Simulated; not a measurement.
# A thicker film of BeTe (110) from two thinner ones

In a field along its normal an insulating film takes a dipole p. Written as a length, p/(ε₀AE), it should grow by 1 − 1/ε for each ångström added.

**Method.** Plane waves with PAW datasets (the program's set soft_2), PBE; zincblende films relaxed at a bulk in-plane lattice constant near the measured one, then held in weak fields of both signs with a dipole correction (A is the cell's area, E the outer field).

```
     run  distance between the outer atoms (Å)  p/(ε₀AE) (Å)
 5 units                                 8.352         9.491
 8 units                                14.387        14.719
12 units                                22.418             ?
```

**Question.** What value belongs in the row marked “?”, and how far can the other rows tell?

Two rows fix a line: slope = (14.719 − 9.491) / (14.387 − 8.352) = 0.8663, intercept 2.2556. That slope means ε = 1/(1 − 0.8663) = 7.48. At 22.418 it gives 0.8663 × 22.418 + 2.2556 = 21.676 Å, beyond the rows fitted. Rounding of the rows alone allows about ±0.003 Å there; two rows can't show whether the line holds.

The run itself gives 21.675 Å: a miss of −0.001 Å, or 0.0 % of the value. The length is met to within 1 %, though ε is more sensitive than the length: the two thickest films give ε = 7.47.

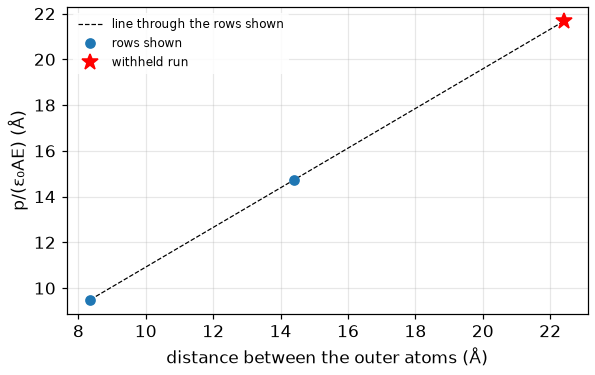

The fit and the withheld run.

**Limits.** This is the electronic response alone. A unit is one step of the cut along the normal (a plane, a pair of planes or a cell), and the layers relax along it, away from their bulk spacing where the functional's lattice constant differs from the one held.

Measured cost of this study's runs, whether or not they are used above (BeTe), all on 4 threads of Arm Neoverse V2, shared host:

| run | level | atoms | k-mesh | cutoff | runs | wall time |
| --- | --- | --- | --- | --- | --- | --- |
| relaxation of atoms | PBE | 10 | 8×6×1 | 420 eV | 3 | 47 to 74 s each |
| SCF | PBE | 10 | 8×6×1 | 420 eV | 3 | 19 to 22 s each |
| relaxation of atoms | PBE | 16 | 8×6×1 | 420 eV | 1 | 3 min |
| SCF | PBE | 16 | 8×6×1 | 420 eV | 3 | 47 to 54 s each |
| relaxation of atoms | PBE | 24 | 8×6×1 | 420 eV | 3 | 3.8 to 6.6 min each |
| SCF and DOS | PBE | 24 | 8×6×1 | 420 eV | 1 | 1.7 min |
| SCF | PBE | 24 | 8×6×1 | 420 eV | 2 | 1.9 min each |
| SCF and bands | PBE | 2 | 10×10×10 | 420 eV | 1 | 1.7 s |
| align-bands (post-processing) | PBE | 24 | – | – | 2 | 0.06 to 0.07 s each |
| SCF | HSE06 | 2 | 6×6×6 | 420 eV | 1 | 5 s |

[Logs are printed without paths, hosts, clocks, repeated set-up lines and the standing remarks that a program may print on its own settings, such as how far it seeks lower states.]
